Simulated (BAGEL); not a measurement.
# RI-MP2/6-311+G(d,p) (density fitting with qzvpp-jkfit) run of SiH4O3 (SMILES O[SiH](O)O)

Aim: the energy change on altering one bond length of SiH4O3 at RI-MP2/6-311+G** (density fitting with qzvpp-jkfit), from 2 runs. 

The calculation is run with BAGEL 1.2.2.

3 further runs of the same task are left out: 1 that didn't finish, 2 set aside as unsound or not needed.

### 1 The molecule

The species is SiH4O3 (8 atoms), meant as a singlet with charge 0. SMILES: `O[SiH](O)O`. The coordinates come from a PBE0-D4/def2-TZVP relaxation. This is one conformer, not always the lowest.

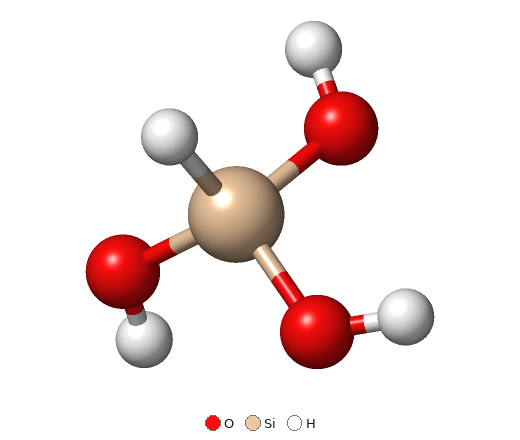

Viewed from a chosen angle; oxygen red, silicon light orange, hydrogen white.

### 2 The energy at RI-MP2/6-311+G(d,p) (density fitting with qzvpp-jkfit)

input.json reads:

```json
{ "bagel" : [

{
  "title" : "molecule",
  "basis" : "6-311+gss.json",
  "df_basis" : "qzvpp-jkfit",
  "angstrom" : true,
  "geometry" : [
    { "atom" : "O", "xyz" : [    0.057900,    1.618800,   -0.225000 ] },
    { "atom" : "Si", "xyz" : [   -0.171600,    0.082600,    0.269200 ] },
    { "atom" : "O", "xyz" : [    1.169300,   -0.861100,    0.196500 ] },
    { "atom" : "O", "xyz" : [   -1.250800,   -0.639700,   -0.721300 ] },
    { "atom" : "H", "xyz" : [    0.176800,    1.769800,   -1.164500 ] },
    { "atom" : "H", "xyz" : [   -0.642800,    0.209400,    1.662000 ] },
    { "atom" : "H", "xyz" : [    1.894900,   -0.655000,    0.786800 ] },
    { "atom" : "H", "xyz" : [   -1.141700,   -1.581700,   -0.859700 ] }
  ]
},
{ "title" : "hf" },
{ "title" : "mp2", "ncore" : 8 }

]}
```

The basis set 6-311+G** is read from a file made from the Basis Set Exchange's data (not shown).

Launch:

```console
$ BAGEL_NUM_THREADS=1 BAGEL input.json > input.out
```

What it wrote:

```text
* using 1 threads per process

  ===============================================================
  ===============================================================

  *** Geometry ***

  { "atom" : "O", "xyz" : [      0.109415,      3.059089,     -0.425188 ] },
  { "atom" : "Si", "xyz" : [     -0.324277,      0.156091,      0.508714 ] },
  { "atom" : "O", "xyz" : [      2.209657,     -1.627243,      0.371331 ] },
  { "atom" : "O", "xyz" : [     -2.363669,     -1.208858,     -1.363059 ] },
  { "atom" : "H", "xyz" : [      0.334104,      3.344437,     -2.200586 ] },
  { "atom" : "H", "xyz" : [     -1.214716,      0.395709,      3.140725 ] },
  { "atom" : "H", "xyz" : [      3.580842,     -1.237771,      1.486837 ] },
  { "atom" : "H", "xyz" : [     -2.157500,     -2.988980,     -1.624598 ] },

  Number of auxiliary basis functions:      431

  Since a DF basis is specified, we compute 2- and 3-index integrals:
    o Being stored without compression. Storage requirement is 0.050 GB

  Number of basis functions:      120
  Number of electrons      :       42

    * METHOD: MOLECULE                             0.37

  *** RHF ***

  === Nuclear Repulsion ===
   189.2501223718

      * DIIS with orbital gradients will be used.

  === RHF iteration (6-311+gss.json) ===
      0       -515.53101920          0.03637837           0.12
      1       -515.85186068          0.02519219           0.12
      2       -516.08005242          0.00149714           0.12
      3       -516.08197798          0.00023022           0.12
      4       -516.08202803          0.00008389           0.12
      5       -516.08203286          0.00003159           0.12
      6       -516.08203347          0.00001055           0.12
      7       -516.08203354          0.00000188           0.12
      8       -516.08203355          0.00000087           0.12
      9       -516.08203355          0.00000028           0.12
     10       -516.08203355          0.00000007           0.12
     11       -516.08203355          0.00000003           0.12
     12       -516.08203355          0.00000001           0.12
     13       -516.08203355          0.00000000           0.12
    * SCF iteration converged.

    * Permanent dipole moment:
           (   -0.584306,     0.384768,    -0.028401) a.u.

    * METHOD: HF                                   1.93

  *** RHF ***

  === Nuclear Repulsion ===
   189.2501223718

      * DIIS with orbital gradients will be used.

  === RHF iteration (6-311+gss.json) ===
      0       -516.08203355          0.00000000           0.11
    * SCF iteration converged.

    * Permanent dipole moment:
           (   -0.584306,     0.384768,    -0.028401) a.u.

  === DF-MP2 calculation ===

    * freezing 8 orbitals
    * 3-index integral transformation done
    * assembly done

      MP2 correlation energy:   -0.7104162460      0.11

      MP2 total energy:       -516.7924497924

    * METHOD: MP2                                  0.37

  ===============================================================
```

It took 2.9 s on 1 thread of Arm Neoverse N1, shared host; peak memory 0.15 GiB.

### 3 The distorted shape

input.json reads:

```json
{ "bagel": [

{
  "title": "molecule",
  "basis": "6-311+gss.json",
  "df_basis": "qzvpp-jkfit",
  "angstrom": true,
  "geometry": [
    { "atom": "O", "xyz": [   -0.050942,    1.587884,   -0.313547 ] },
    { "atom": "Si", "xyz": [   -0.280442,    0.051684,    0.180653 ] },
    { "atom": "O", "xyz": [    1.060458,   -0.892016,    0.107953 ] },
    { "atom": "O", "xyz": [   -1.359642,   -0.670616,   -0.809847 ] },
    { "atom": "H", "xyz": [    0.067958,    1.738884,   -1.253047 ] },
    { "atom": "H", "xyz": [   -0.751642,    0.178484,    1.573453 ] },
    { "atom": "H", "xyz": [    1.894900,   -0.655000,    0.786800 ] },
    { "atom": "H", "xyz": [   -1.250542,   -1.612616,   -0.948247 ] }
  ]
},
{ "title": "hf" },
{ "title": "mp2", "ncore": 8 }

]}
```

The basis set 6-311+G** is read from a file made from the Basis Set Exchange's data (not shown).

Launch:

```console
$ BAGEL_NUM_THREADS=1 BAGEL input.json > input.out
```

What it wrote:

```text
* using 1 threads per process

  ===============================================================
  ===============================================================

  *** Geometry ***

  { "atom" : "O", "xyz" : [     -0.096266,      3.000666,     -0.592518 ] },
  { "atom" : "Si", "xyz" : [     -0.529959,      0.097669,      0.341385 ] },
  { "atom" : "O", "xyz" : [      2.003975,     -1.685666,      0.204002 ] },
  { "atom" : "O", "xyz" : [     -2.569351,     -1.267281,     -1.530389 ] },
  { "atom" : "H", "xyz" : [      0.128422,      3.286015,     -2.367916 ] },
  { "atom" : "H", "xyz" : [     -1.420398,      0.337286,      2.973395 ] },
  { "atom" : "H", "xyz" : [      3.580842,     -1.237771,      1.486837 ] },
  { "atom" : "H", "xyz" : [     -2.363182,     -3.047403,     -1.791927 ] },

  Number of auxiliary basis functions:      431

  Since a DF basis is specified, we compute 2- and 3-index integrals:
    o Being stored without compression. Storage requirement is 0.050 GB

  Number of basis functions:      120
  Number of electrons      :       42

    * METHOD: MOLECULE                             0.37

  *** RHF ***

  === Nuclear Repulsion ===
   188.4277999016

      * DIIS with orbital gradients will be used.

  === RHF iteration (6-311+gss.json) ===
      0       -515.50148348          0.03646349           0.12
      1       -515.81441855          0.02587121           0.12
      2       -516.05932474          0.00162975           0.12
      3       -516.06143772          0.00054937           0.12
      4       -516.06158353          0.00018385           0.12
      5       -516.06160531          0.00003929           0.12
      6       -516.06160679          0.00001094           0.12
      7       -516.06160689          0.00000264           0.12
      8       -516.06160690          0.00000133           0.12
      9       -516.06160690          0.00000048           0.12
     10       -516.06160690          0.00000018           0.12
     11       -516.06160690          0.00000009           0.12
     12       -516.06160690          0.00000002           0.12
     13       -516.06160690          0.00000001           0.12
    * SCF iteration converged.

    * Permanent dipole moment:
           (   -0.654165,     0.380981,    -0.072354) a.u.

    * METHOD: HF                                   1.92

  *** RHF ***

  === Nuclear Repulsion ===
   188.4277999016

      * DIIS with orbital gradients will be used.

  === RHF iteration (6-311+gss.json) ===
      0       -516.06160690          0.00000000           0.11
    * SCF iteration converged.

    * Permanent dipole moment:
           (   -0.654165,     0.380982,    -0.072354) a.u.

  === DF-MP2 calculation ===

    * freezing 8 orbitals
    * 3-index integral transformation done
    * assembly done

      MP2 correlation energy:   -0.7157854278      0.11

      MP2 total energy:       -516.7773923253

    * METHOD: MP2                                  0.37

  ===============================================================
```

Wall time 2.8 s (1 thread of Arm Neoverse N1, shared host); peak memory 0.14 GiB.

### 4 Summary of results

Level: RI-MP2/6-311+G** (density fitting with qzvpp-jkfit), 8 core orbitals frozen.

```
                                                         quantity          value
                                        first shape: total energy  -516.79245 Eh
         first shape: correlation energy (8 core orbitals frozen)     -710.4 mEh
                                    distorted shape: total energy  -516.77739 Eh
     distorted shape: correlation energy (8 core orbitals frozen)     -715.8 mEh
energy change with the O3–H7 bond stretched from 0.958 to 1.102 Å       0.410 eV
```

In words: With the O3–H7 bond stretched from 0.958 to 1.102 Å the energy rises by 0.41 eV (9.4 kcal/mol). The first shape isn't relaxed at this level, so the change isn't measured from a minimum.
